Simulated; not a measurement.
**GaGeCl$_{5}$: density, localisation and related maps**

Input

```
crystal:
  lattice:
    - [4.6877608, 0.0, 0.0]
    - [0.0, 4.6877608, 0.0]
    - [0.0, 0.0, 8.16788449]
  atoms:
    - { symbol: Ga, position: [0.0, 0.0, 0.5] }
    - { symbol: Ge, position: [0.5, 0.5, 0.0] }
    - { symbol: Cl, position: [0.0, 0.0, 0.0] }
    - { symbol: Cl, position: [0.5, 0.0, 0.70478515] }
    - { symbol: Cl, position: [0.0, 0.5, 0.70478515] }
    - { symbol: Cl, position: [0.5, 0.0, 0.29521485] }
    - { symbol: Cl, position: [0.0, 0.5, 0.29521485] }
kpoints:
  mp_grid: { grid: [4, 4, 4] }
hamiltonian:
  xc: pbesol
scf:
  occupations: { method: fermi_dirac, width: 0.03 }
relax:
  f_tol: 0.01
  cell: {}
  max_steps: 120
output:
  write_density: true
  write_potential: true
  elf: true
  volumetric_format: npy
```

Command:

```sh
dft run input.yaml --threads 4 --pin off --max-ram 4608MiB --backend cpu --events-out ev --progress --plain --runs-dir out
```

Below, planes, directions and counts refer to the conventional cell (a = 4.32 Å, b = 4.32 Å, c = 7.34 Å, α = 90.00°, β = 90.00°, γ = 90.00°).

The fields are those of the run's last geometry, not of the input's.

Space group P4/mmm; a cell that goes back to a database of computed crystals (as listed there, or changed since), not necessarily the ambient phase; started from the SiSnPd5-123 prototype, which need not be the ambient phase.

The calculation used DFT, PBEsol, plane waves, PAW.

In a PAW calculation such maps are meaningful between the atoms, not at the nuclei.

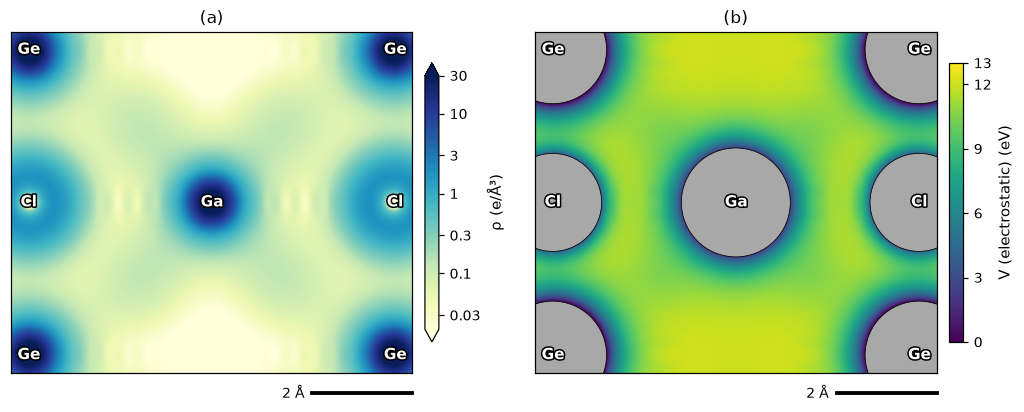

Figure 1. (a) valence pseudo-density; (b) electrostatic potential (local pseudopotential plus Hartree) felt by an electron on the (110) plane of the conventional cell. Grey discs cover the atomic cores in the potential map.

Q: Describe what can be read from this map.

A: The plane passes through Ga, Ge and Cl nuclei.
Ge–Cl (3.06 Å): ρ at the midpoint is about 0.14 e/Å³.
Between the atoms the lowest density in this plane is 0.006 e/Å³.
Outside the cores the potential energy rises away from the atoms and is highest about 2.3 Å from the nearest atoms; its zero is arbitrary.

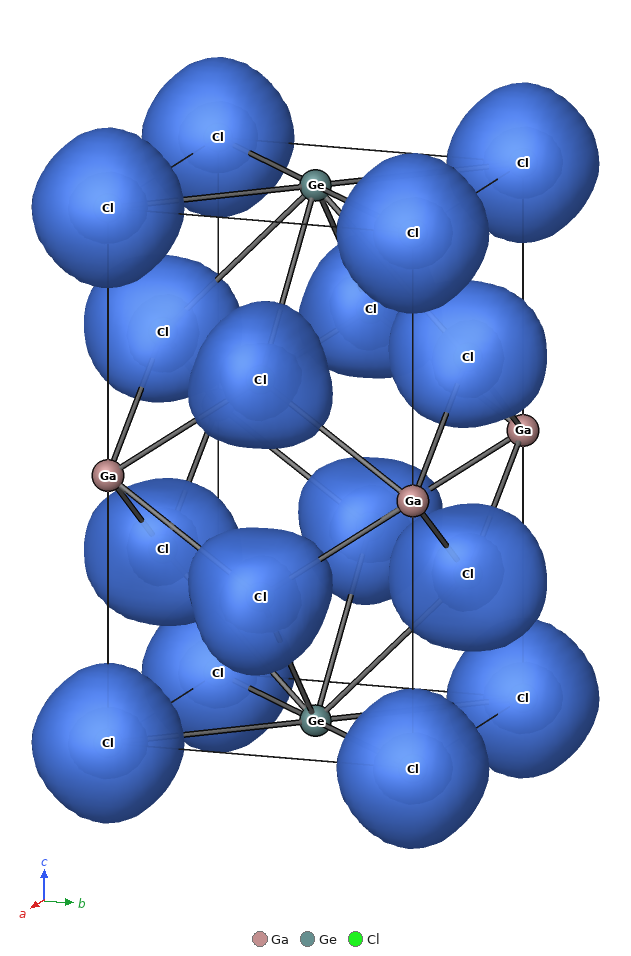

Figure 2. Isosurface of the ELF at 0.8 (blue), seen slightly off an axis. Core shells and regions of very low density are left out. Sticks mark near contacts.

Q: Describe the localisation domains.

A: At this value the surface marks out five regions wrapped around Cl (the valence shell of each), counted in one cell of 7 atoms. Any copies at cell faces, edges or corners count once. Along the contacts the grid gives the following. Ga–Cl (2.62 Å): the ELF peaks at about 0.90 in the valence shell of Cl, 0.8 Å from its nucleus, and is about 0.45 at the midpoint. Ge–Cl (3.06 Å): the ELF is about 0.20 at the midpoint: no localised pair shows between them.

Cost: the PBEsol relaxation behind this (7 atoms in its input) took 16 s of wall time on 4 threads of Arm Neoverse V1, with a peak memory of 0.58 GiB. The host was shared, so the time is rough. The program was a development build.
